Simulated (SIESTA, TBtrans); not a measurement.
# Green-function transport: 9 atomic layers of ZnSe(001), Se-terminated, between Fe(100) leads (relaxed at zero bias, lead layers held), part 3 of 4

Aim: how much does the transmission of 9 atomic layers of ZnSe(001), Se-terminated, between Fe(100) leads (relaxed at zero bias, lead layers held) hang on the level of theory, and what does each level cost? The current runs along the third cell vector; the first and last atoms are layers of the leads.

SIESTA 5.4.2 and TBtrans 5.4.2; PBE, numerical atomic orbitals (DZP), PseudoDojo norm-conserving files converted to PSML; other levels are named step by step (the session's first sound run).

So far. Step 3 (One principal layer of the lead): SIESTA lists orbital radii in bohr. The longest on the lead's atoms, 6.58 bohr, is 3.48 Å, so two such orbitals overlap up to 6.96 Å; the nearest atoms of layers two apart are 10.11 Å apart. The projectors of the pseudopotentials let the Hamiltonian reach a little farther than the overlap. Step 4 (The junction at zero bias, case PBE, DZP, periodic): This run is periodic; the leads' self-energies come in only at the next step.

**5. Transmission at zero bias, case PBE, DZP, periodic**

This step: PBE, numerical atomic orbitals (DZP), PseudoDojo norm-conserving files converted to PSML; Hamiltonian of the periodic cell between leads' self-energies (TBtrans 5.4.2).

With the Hamiltonian fixed, the transmission follows on an energy grid along the real axis; no further self-consistency is needed.

TBT.fdf reads:

```
TS.Voltage 0 eV
TBT.HS DEV.TSHS
%block TBT.k
  12 0 0 0.0
  0 12 0 0.0
  0 0 1 0.0
%endblock TBT.k
%block TBT.Contour.line
  from -1.02 eV to 1.02 eV
  delta 0.04 eV
  method mid-rule
%endblock TBT.Contour.line
TBT.T.Bulk true
TBT.DOS.Gf true
TBT.T.Eig 0
TBT.Elecs.Eta 0.0001 eV
%include DEV.fdf
```

Command:

```
$ OMP_NUM_THREADS=1 mpirun -n 4 tbtrans TBT.fdf > periodic.tbt0.out
```

The program printed:

```text
[set-up: chosen lines alone; mixer, timer, moment and ruler lines and repeats of a warning are left out throughout]
                           *  WELCOME TO TBtrans  *
reinit: Reading from file TBT.fdf
reinit: System Label: DEV
tbt: Number of transport k-points = 74
tbt: Electronic temperature (reference)             =  300.0000 K
tbt: No applied bias
tbt:           >> Electrodes <<
tbt: >> Left
tbt:   Chemical shift                               =    0.000000 eV
tbt:   Electronic temperature                       =  300.000000 K
tbt:   Electrode self-energy imaginary Eta          =  0.1000E-03 eV
tbt: >> Right
tbt:   Chemical shift                               =    0.000000 eV
tbt:   Electronic temperature                       =  300.000000 K
tbt:   Electrode self-energy imaginary Eta          =  0.1000E-03 eV
ts:              >> TBtrans contour <<
 Left principal cell is perfect!
 Right principal cell is perfect!
Region (19): [A]-device
  [ 13 -- 31 ]
  [ 1 -- 12 ]
  [ 13 -- 18 ]
  [ 32 -- 43 ]
  [ 25 -- 31 ]
Region (4): [TRI] device region
tbt: [memory] sum of electrode and sparse: 19.714 MB
tbt: Estimated file size of DEV.TBT_UP.nc: 11.744 MB
[...]
Currents (ensure entire Fermi function window):
Left -> Right, V [V] / I [A]:  0.00000     V /  0.00000     A
Left -> Right, V [V] / P [W]:  0.00000     V /  0.00000     W
[...]
tbt: Estimated file size of DEV.TBT_DN.nc: 11.744 MB
[...]
Currents (ensure entire Fermi function window):
Left -> Right, V [V] / I [A]:  0.00000     V /  0.00000     A
Left -> Right, V [V] / P [W]:  0.00000     V /  0.00000     W
```

The job ended after 49 min (4 MPI ranks of Intel Xeon Platinum 8259CL at 2.50GHz (Skylake/Cascade Lake), shared host; peak memory 0.38 GiB).

This step gave:

```
transmission of spin up   : 0.01953
transmission of spin down : 6.24e-4
open channels, spin up    : 4.037
open channels, spin down  : 1.735
conductance               : 0.01021 G₀
conductance per area      : 4.94e12 S/m²
```

Each spin. Transmission against energy, zero at the Fermi level:

```tsv
energy (eV)	up	down
-1.000	0.0461	3.2e-4
-0.920	0.0136	8.7e-4
-0.800	0.0141	0.0185
-0.720	0.0128	0.0495
-0.600	0.0136	0.00240
-0.520	0.0178	0.00127
-0.400	0.0144	9.1e-4
-0.320	0.0133	0.00108
-0.200	0.0154	9.8e-4
-0.160	0.0249	0.00122
-0.120	0.0165	0.00170
0.000	0.0195	6.2e-4
0.120	0.0223	0.00758
0.200	0.0276	0.00887
0.240	0.0398	0.00931
0.320	0.0250	0.0255
0.400	0.0318	0.0292
0.480	0.0380	0.0373
0.600	0.0524	0.0415
0.640	0.0553	0.0694
0.720	0.0612	0.0178
0.800	0.0681	7.3e-4
0.880	0.0759	9.9e-4
1.000	0.0903	0.0402
```

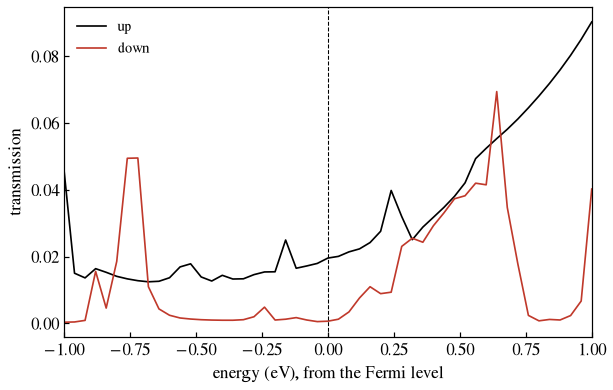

Transmission, plotted against energy.

At the mean Fermi level; k in fractions of b1, b2. Transmission by k, spin up, the first 40 of 74 rows:

```tsv
k1	k2	weight	t
-0.4167	0	0.01389	0.01159
-0.3333	0	0.01389	0.01309
-0.25	0	0.01389	0.007706
-0.1667	0	0.01389	0.01285
-0.08333	0	0.01389	0.3193
0	0	0.006944	0.6852
0.5	0	0.006944	0.01095
-0.4167	0.08333	0.01389	0.004576
-0.3333	0.08333	0.01389	0.006452
-0.25	0.08333	0.01389	0.004335
-0.1667	0.08333	0.01389	5.27e-4
-0.08333	0.08333	0.01389	0.1038
0	0.08333	0.01389	0.3189
0.08333	0.08333	0.01389	0.1038
0.1667	0.08333	0.01389	5.27e-4
0.25	0.08333	0.01389	0.004335
0.3333	0.08333	0.01389	0.006452
0.4167	0.08333	0.01389	0.004576
0.5	0.08333	0.01389	0.005131
-0.4167	0.1667	0.01389	1.54e-4
-0.3333	0.1667	0.01389	4.79e-4
-0.25	0.1667	0.01389	8.79e-4
-0.1667	0.1667	0.01389	8.70e-4
-0.08333	0.1667	0.01389	6.42e-4
0	0.1667	0.01389	0.005624
0.08333	0.1667	0.01389	6.42e-4
0.1667	0.1667	0.01389	8.70e-4
0.25	0.1667	0.01389	8.79e-4
0.3333	0.1667	0.01389	4.79e-4
0.4167	0.1667	0.01389	1.54e-4
0.5	0.1667	0.01389	2.36e-4
-0.4167	0.25	0.01389	1.26e-4
-0.3333	0.25	0.01389	1.10e-4
-0.25	0.25	0.01389	3.90e-5
-0.1667	0.25	0.01389	8.75e-4
-0.08333	0.25	0.01389	0.004326
0	0.25	0.01389	0.007829
0.08333	0.25	0.01389	0.004326
0.1667	0.25	0.01389	8.75e-4
0.25	0.25	0.01389	3.90e-5
```

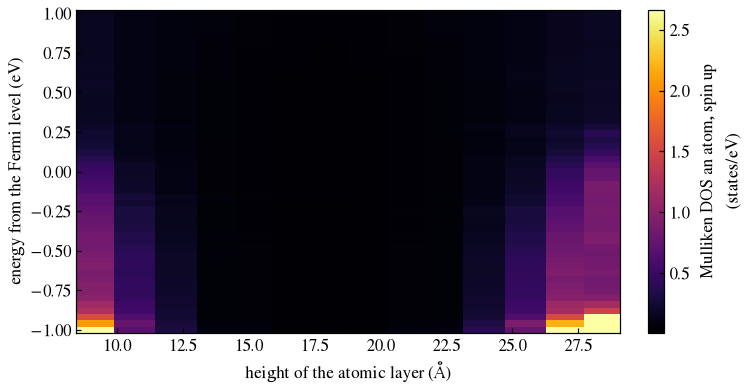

Mulliken DOS an atom, spin up over height of the atomic layer and energy from the Fermi level.

At the mean Fermi level; k in fractions of b1, b2. Transmission by k, spin down, the first 40 of 74 rows:

```tsv
k1	k2	weight	t
-0.4167	0	0.01389	1.15e-6
-0.3333	0	0.01389	8.87e-5
-0.25	0	0.01389	7.53e-5
-0.1667	0	0.01389	0.001573
-0.08333	0	0.01389	0.01359
0	0	0.006944	2.07e-5
0.5	0	0.006944	5.32e-4
-0.4167	0.08333	0.01389	5.46e-4
-0.3333	0.08333	0.01389	2.57e-4
-0.25	0.08333	0.01389	1.26e-5
-0.1667	0.08333	0.01389	3.81e-5
-0.08333	0.08333	0.01389	4.38e-4
0	0.08333	0.01389	0.01326
0.08333	0.08333	0.01389	4.38e-4
0.1667	0.08333	0.01389	3.81e-5
0.25	0.08333	0.01389	1.26e-5
0.3333	0.08333	0.01389	2.57e-4
0.4167	0.08333	0.01389	5.46e-4
0.5	0.08333	0.01389	2.80e-6
-0.4167	0.1667	0.01389	2.60e-4
-0.3333	0.1667	0.01389	2.44e-4
-0.25	0.1667	0.01389	1.30e-5
-0.1667	0.1667	0.01389	5.76e-7
-0.08333	0.1667	0.01389	3.80e-5
0	0.1667	0.01389	0.001551
0.08333	0.1667	0.01389	3.80e-5
0.1667	0.1667	0.01389	5.76e-7
0.25	0.1667	0.01389	1.30e-5
0.3333	0.1667	0.01389	2.44e-4
0.4167	0.1667	0.01389	2.60e-4
0.5	0.1667	0.01389	7.46e-5
-0.4167	0.25	0.01389	5.27e-5
-0.3333	0.25	0.01389	3.92e-6
-0.25	0.25	0.01389	2.99e-9
-0.1667	0.25	0.01389	1.38e-5
-0.08333	0.25	0.01389	1.36e-5
0	0.25	0.01389	9.41e-5
0.08333	0.25	0.01389	1.36e-5
0.1667	0.25	0.01389	1.38e-5
0.25	0.25	0.01389	2.99e-9
```

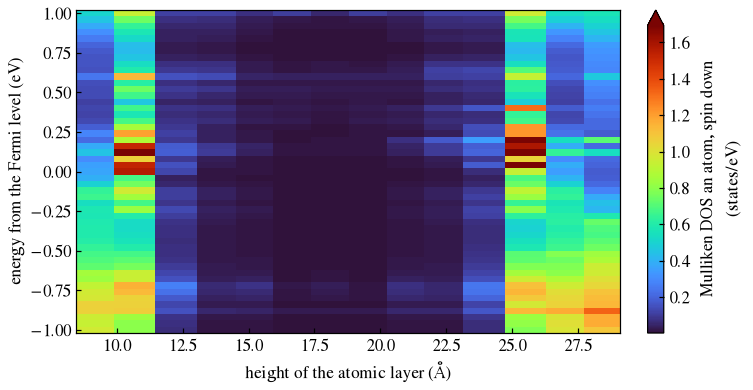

Mulliken DOS an atom, spin down over height of the atomic layer and energy from the Fermi level.

Each spin. Table of open channels of the lead by energy, zero at the Fermi level:

```tsv
energy (eV)	up	down
-1.000	5.36	4.30
-0.880	5.33	5.26
-0.760	5.01	5.40
-0.640	4.62	4.96
-0.520	4.62	4.15
-0.400	4.62	3.68
-0.280	4.37	2.77
-0.160	4.06	2.04
-0.040	4.15	1.73
0.000	4.04	1.73
0.040	3.92	1.73
0.160	2.96	1.68
0.280	2.27	1.54
0.400	1.98	1.73
0.520	2.08	1.91
0.640	2.13	2.00
0.760	2.19	2.36
0.880	2.27	3.16
1.000	2.27	3.75
```

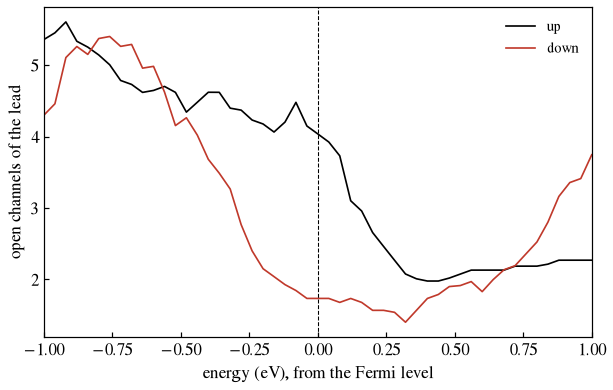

Open channels of the lead, plotted against energy.

Each spin; device region. Table of density of states by energy, zero at the Fermi level; read off at these points; values in states/eV:

```tsv
energy (eV)	up	down
-1.000	21.1	9.42
-0.880	10.6	12.1
-0.760	7.97	11.4
-0.640	7.72	9.17
-0.520	7.33	7.58
-0.400	7.02	6.10
-0.280	6.24	6.33
-0.160	5.75	7.03
-0.040	4.62	4.84
0.000	4.47	7.03
0.040	4.09	9.06
0.160	2.52	8.87
0.280	2.18	5.74
0.400	1.71	5.64
0.520	1.76	4.30
0.640	1.79	4.33
0.760	1.71	3.13
0.880	1.79	4.68
1.000	1.79	7.85
```

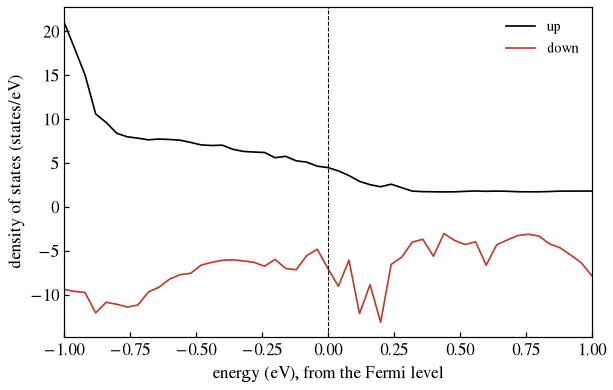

Density of states against energy. Down spins are drawn negative.

The conductance is 0.0102 G0. By hand: With G0 = 2e²/h = 77.48 µS, G = 0.0102 × 77.48 µS = 0.791 µS, a resistance of 1.26 MΩ a cell. Per area that is a resistance of 0.202 Ω µm². The largest transmission for spin up lies at normal incidence, 0.69. The largest transmission for spin down lies at k = (-0.08, 0.00), 0.014.

**6. The junction at zero bias, case basis SZP**

This step: PBE, numerical atomic orbitals (SZP), PseudoDojo norm-conserving files converted to PSML; periodic run of the junction (SIESTA 5.4.2).

Changed here: basis SZP. A smaller basis is cheaper as a rule and a larger one more complete; the conductance shows what that is worth. The electrode was run again at this level first.

DEV.fdf reads:

```
SystemLabel DEV
NumberOfAtoms 43
NumberOfSpecies 3
%block ChemicalSpeciesLabel
  1 26 Fe
  2 34 Se
  3 30 Zn
%endblock ChemicalSpeciesLabel
LatticeConstant 1.0 Ang
%block LatticeVectors
  4.002224 0.000000 0.000000
  0.000000 4.002224 0.000000
  0.000000 0.000000 37.583970
%endblock LatticeVectors
AtomicCoordinatesFormat Ang
%block AtomicCoordinatesAndAtomicSpecies
  0.000000 0.000000 0.707500 1
  2.001112 2.001112 0.707500 1
  2.001112 0.000000 2.122500 1
  0.000000 2.001112 2.122500 1
  0.000000 0.000000 3.537500 1
  2.001112 2.001112 3.537500 1
  2.001112 0.000000 4.952500 1
  0.000000 2.001112 4.952500 1
  0.000000 0.000000 6.367500 1
  2.001112 2.001112 6.367500 1
  2.001112 0.000000 7.782500 1
  0.000000 2.001112 7.782500 1
  -0.000000 -0.000000 9.161392 1
  2.001112 2.001112 9.172107 1
  2.001112 -0.000000 10.553840 1
  0.000000 2.001112 10.635378 1
  -0.000000 0.000000 12.293785 2
  2.001112 0.000000 13.803257 3
  2.001112 2.001112 15.209587 2
  0.000000 2.001112 16.645211 3
  0.000000 -0.000000 18.083360 2
  2.001112 0.000000 19.522650 3
  2.001112 2.001112 20.959027 2
  -0.000000 2.001112 22.365798 3
  0.000000 0.000000 23.877209 2
  2.001112 0.000000 25.544329 1
  -0.000000 2.001112 25.628856 1
  0.000000 0.000000 27.022360 1
  2.001112 2.001112 27.014177 1
  2.001112 0.000000 28.410530 1
  0.000000 2.001112 28.411640 1
  0.000000 0.000000 29.801470 1
  2.001112 2.001112 29.801470 1
  2.001112 0.000000 31.216470 1
  0.000000 2.001112 31.216470 1
  0.000000 0.000000 32.631470 1
  2.001112 2.001112 32.631470 1
  2.001112 0.000000 34.046470 1
  0.000000 2.001112 34.046470 1
  0.000000 0.000000 35.461470 1
  2.001112 2.001112 35.461470 1
  2.001112 0.000000 36.876470 1
  0.000000 2.001112 36.876470 1
%endblock AtomicCoordinatesAndAtomicSpecies
%block DM.InitSpin
  1 2.50
  2 2.50
  3 2.50
  4 2.50
  5 2.50
  6 2.50
  7 2.50
  8 2.50
  9 2.50
  10 2.50
  11 2.50
  12 2.50
  13 2.50
  14 2.50
  15 2.50
  16 2.50
  26 2.50
  27 2.50
  28 2.50
  29 2.50
  30 2.50
  31 2.50
  32 2.50
  33 2.50
  34 2.50
  35 2.50
  36 2.50
  37 2.50
  38 2.50
  39 2.50
  40 2.50
  41 2.50
  42 2.50
  43 2.50
%endblock DM.InitSpin
XC.Functional GGA
XC.Authors PBE
PAO.BasisSize SZP
PAO.EnergyShift 0.01 Ry
PAO.SplitNorm 0.15
Mesh.Cutoff 300 Ry
ElectronicTemperature 300 K
Spin polarized
MaxSCFIterations 200
SCF.MustConverge true
SCF.DM.Tolerance 0.0001
SCF.H.Tolerance 0.001 eV
SCF.Mixer.Method Pulay
SCF.Mixer.Weight 0.05
SCF.Mixer.History 10
WriteMullikenPop 1
%block kgrid.MonkhorstPack
  6 0 0 0.0
  0 6 0 0.0
  0 0 2 0.0
%endblock kgrid.MonkhorstPack
%block TS.Elecs
  Left
  Right
%endblock TS.Elecs
%block TS.Elec.Left
  HS ELEC.TSHS
  DM-init bulk
  chemical-potential Left
  semi-inf-direction -A3
  electrode-position 1
  bulk true
  Eta 0.0001 eV
  Out-of-core true
  tbt.Out-of-core false
%endblock TS.Elec.Left
%block TS.Elec.Right
  HS ELEC.TSHS
  DM-init bulk
  chemical-potential Right
  semi-inf-direction +A3
  electrode-position end -1
  bulk true
  Eta 0.0001 eV
  Out-of-core true
  tbt.Out-of-core false
%endblock TS.Elec.Right
%block TS.ChemPots
  Left
  Right
%endblock TS.ChemPots
%block TS.ChemPot.Left
  mu V/2
  contour.eq
    begin
      C-Left
      T-Left
    end
%endblock TS.ChemPot.Left
%block TS.Contour.C-Left
  part circle
  from -150.0 eV + V/2 to -10 kT + V/2
  points 40
  method g-legendre
%endblock TS.Contour.C-Left
%block TS.Contour.T-Left
  part tail
  from prev to inf
  points 10
  method g-fermi
%endblock TS.Contour.T-Left
%block TS.ChemPot.Right
  mu -V/2
  contour.eq
    begin
      C-Right
      T-Right
    end
%endblock TS.ChemPot.Right
%block TS.Contour.C-Right
  part circle
  from -150.0 eV - V/2 to -10 kT - V/2
  points 40
  method g-legendre
%endblock TS.Contour.C-Right
%block TS.Contour.T-Right
  part tail
  from prev to inf
  points 10
  method g-fermi
%endblock TS.Contour.T-Right
TS.Elecs.Neglect.Principal true
TS.Contours.Eq.Pole 2.5 eV
%block TS.Contours.nEq
  neq
%endblock TS.Contours.nEq
%block TS.Contour.nEq.neq
  part line
  from -|V|/2 - 5 kT to |V|/2 + 5 kT
  delta 0.02 eV
  method mid-rule
%endblock TS.Contour.nEq.neq
Diag.ParallelOverK true
SaveElectrostaticPotential true
DM.UseSaveDM true
SolutionMethod diagon
TS.HS.Save true
```

Command:

```
$ OMP_NUM_THREADS=1 mpirun -n 4 siesta DEV.fdf > szp.scf0.out
```

The program printed:

```text
[...]
initatomlists: Number of atoms, orbitals, and projectors:     43   564   774
siesta: k-grid: Number of k-points = 46
Attempting to read DM from file... Failed...
InitMesh: MESH = 48 x 48 x 400 = 921600
[...]
iscf     Eharris(eV)        E_KS(eV)     FreeEng(eV)     dDmax    Ef(eV) dHmax(eV)
[...]
scf:   59  -155141.553609  -155141.553605  -155141.638200  0.000029 -3.055525  0.001138
   scf:   60  -155141.553618  -155141.553612  -155141.638201  0.000046 -3.055536  0.001299
   scf:   61  -155141.553625  -155141.553618  -155141.638202  0.000055 -3.055541  0.001111
   scf:   62  -155141.553620  -155141.553619  -155141.638202  0.000014 -3.055543  0.000808
[...]
SCF Convergence by DM+H criterion
max |DM_out - DM_in|         :     0.0000136523
max |H_out - H_in|      (eV) :     0.0008077548
SCF cycle converged after 62 iterations
siesta:         Total = -155141.553619
siesta:         Fermi =      -3.055543
Job completed
```

Elapsed: 31 min, on 4 MPI ranks; peak memory 1.5 GiB.

This step gave:

* free energy: -155141.6382 eV
* Fermi energy: -3.056 eV
* orbitals: 564

Mulliken moment by element, in μB:

```tsv
element	atoms	mean	spread (r.m.s.)	least	largest
Fe	34	2.26	0.26	2.10	2.97
Se	5	0.02	0.01	0.00	0.04
Zn	4	0.01	0.01	0.00	0.03
```

The atoms farthest from the mean of their element:

```tsv
atom	x, y, z (Å)	Mulliken moment (μB)
Fe26	2.00, 0.00, 25.54	2.97
Fe16	0.00, 2.00, 10.64	2.96
Fe27	0.00, 2.00, 25.63	2.91
Fe15	2.00, 0.00, 10.55	2.90
Fe3	2.00, 0.00, 2.12	2.10
Fe33	2.00, 2.00, 29.80	2.10
Fe39	0.00, 2.00, 34.05	2.11
Fe31	0.00, 2.00, 28.41	2.11
```

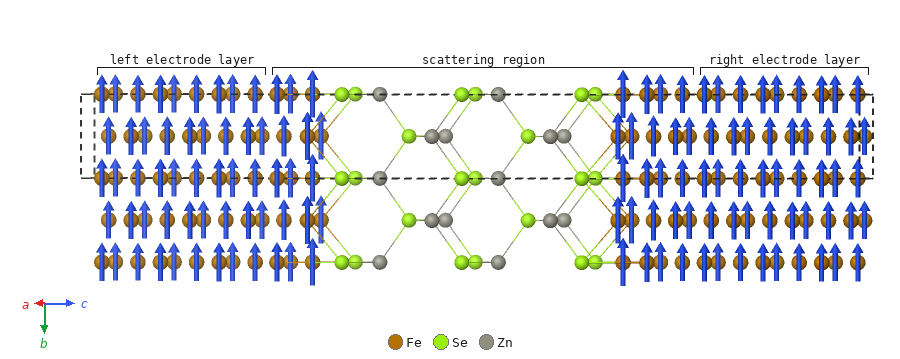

Mulliken moment as arrows, the longest 2.97 μB. Up and down stand for the sign. Arrows give size and sign along the axis of quantisation, drawn up and down the page. 1×2×1 cells are drawn. Some periodic images of atoms are drawn too.

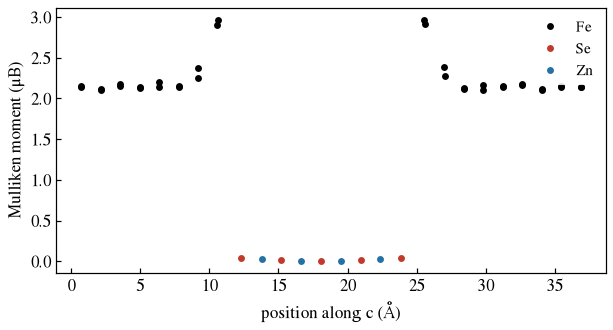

Mulliken moment along the cell.

The largest force on an atom between the electrode layers is 0.57 eV/Å.

(Continued in part 4 of 4.)

[Logs are printed without paths, hosts, clocks, repeated set-up lines and the standing remarks that a program may print on its own settings, such as how far it seeks lower states.]

[Hosts, paths, dates, database ids (printed as entryN), source tags and the programs' standing remarks are cut or masked in the printed files.]

[The hand estimate by Mott's formula is printed only where it lies within 25 % of the full integral.]
